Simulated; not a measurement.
## Twisted 1T-SnS2/1T-ZrS2 bilayer, 38.21° (42 atoms): a reference run and its variants

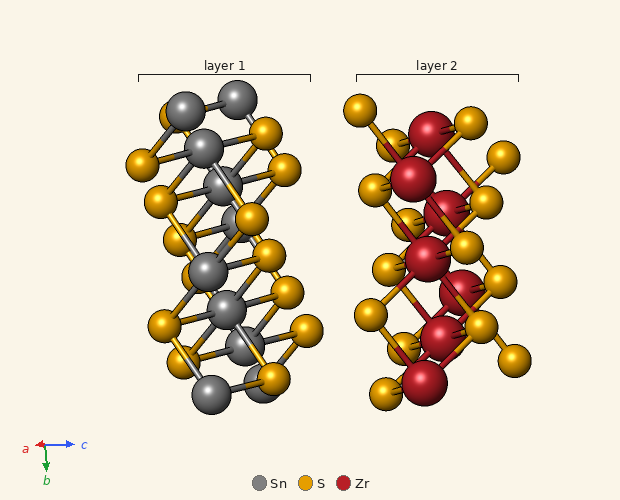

The cell (tin grey, sulfur orange, zirconium red). Some periodic images of atoms are drawn too.

The cell holds 42 atoms: 7 Sn, 28 S and 7 Zr. Its edges and angles: a = 9.670 Å, b = 9.670 Å, c = 25.170 Å, α = 90.0°, β = 90.0°, γ = 120.0°. It derives from SnS2 and ZrS2. 1T-SnS2 (a = 3.65 Å) under 1T-ZrS2 (a = 3.66 Å), bilayer, commensurate cell of 7 unit cells a layer, twist 38.21 deg, both strained to the mean lattice constant; facing planes 3.29 Å apart; 16 Å of vacuum; layers as built, displaced by a Gaussian of 0.01 Å. Regions: layer 1, 21 atoms (7 Sn and 14 S); layer 2, 21 atoms (7 Zr and 14 S). Vacuum lies along c.

Geometry: as in the input.

Reference run: Kohn-Sham DFT, PBE+D4, PAW (set soft_2), plane waves, cutoff 420 eV, Γ point, fixed occupations.

| Item | Value |
| --- | --- |
| r.m.s. force component | 0.1161 eV/Å |
| gap (highest filled to lowest empty level) | 1.644 eV |
| SCF cycles | 9 |
| time | 20 s on 4 threads of Arm Neoverse V1, shared host |

In doubt: a hybrid run on one k-point (in some of the runs), which bears on gaps, levels and energies.

**Question.** The same geometry is run again with each of these changes. How far do the results move, and how long does each run take?
- isolated slab (cell lengthened by the program)
- support functions low
- functional HSE06+D4
- accuracy high
- dispersion D3(BJ)+ATM
- cutoff 250 eV
- crystal.symmetry.detect = false, scf.occupations.method = "methfessel_paxton" and scf.occupations.width = 0.1

Each row is set against the plane-wave reference (Kohn-Sham DFT, PBE+D4, PAW (set soft_2), plane waves; r.m.s. force component 0.116 eV/Å). Energies are set beside the reference only for runs with its functional, potentials and electron count. Times are for 4 threads of Arm Neoverse V1, shared host. The reference's time includes ELF and grids, which some other runs skip.

```tsv
run	Δ force, r.m.s. (meV/Å)	share of r.m.s. force (%)	Δ energy (meV/atom)	Δ gap (eV)	cycles	time	host memory (GiB)
reference	-	-	-	-	9	20 s	1.9
isolated slab (cell lengthened by the program)	0.127	0.109	0.269	1.0e-4	11	43 s	3.0
support functions low	0.693	0.597	-0.778	0	17	2.6 min	3.6
functional HSE06+D4	175	151	-	0.977	23	3.6 min	3.7
accuracy high	0.001	0.001	0	0	9	17 s	2.0
dispersion D3(BJ)+ATM	8.10	6.98	-	0	9	17 s	1.9
cutoff 250 eV	29.5	25.4	170	-0.0137	10	8.7 s	1.0
crystal.symmetry.detect = false, scf.occupations.method = "methfessel_paxton" and scf.occupations.width = 0.1	0.003	0.0025	-	0	9	17 s	1.9
```

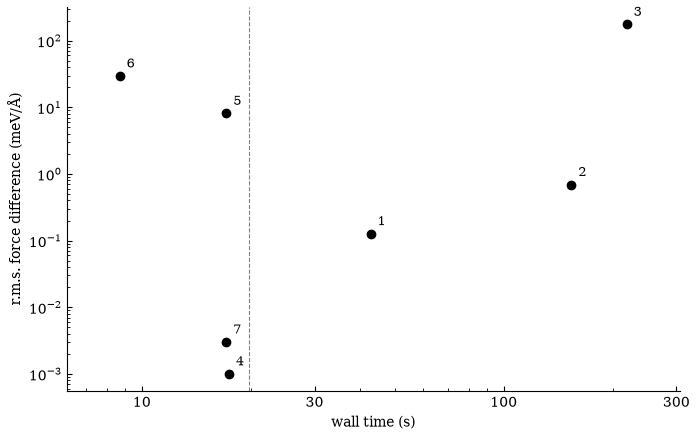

Force difference from the reference against wall time; the dashed line marks the reference's time. Points: 1 isolated slab (cell lengthened by the program); 2 support functions low; 3 functional HSE06+D4; 4 accuracy high; 5 dispersion D3(BJ)+ATM; 6 cutoff 250 eV; 7 crystal.symmetry.detect = false, scf.occupations.method = "methfessel_paxton" and scf.occupations.width = 0.1.

Accuracy high had no effect here: forces stay within 0.002 meV/Å and the energy within 0.002 meV/atom. The change to dispersion D3(BJ)+ATM moves the forces by 8.1 meV/Å r.m.s. (7.0 %). Left aside here: functional HSE06+D4 (175 meV/Å). Among numerical settings that move the forces the force difference runs from 0.003 meV/Å (crystal.symmetry.detect = false, scf.occupations.method = "methfessel_paxton" and scf.occupations.width = 0.1) to 29 meV/Å (cutoff 250 eV). At 42 atoms the run with support functions low takes roughly 7.8 times the time of plane waves (whose run also made extra analyses, so the like-for-like ratio is larger), in 17 SCF cycles against 9. Differences between support functions and plane waves include what basis error the plane-wave run still has. The gap changes by +0.98 eV with HSE06 (besides, the parameters of the dispersion term change with the functional). 

[Logs are printed without paths, hosts, clocks, repeated set-up lines and the standing remarks that a program may print on its own settings, such as how far it seeks lower states.]

[Hosts, paths, dates, database ids (printed as entryN), source tags and the programs' standing remarks are cut or masked in the printed files.]
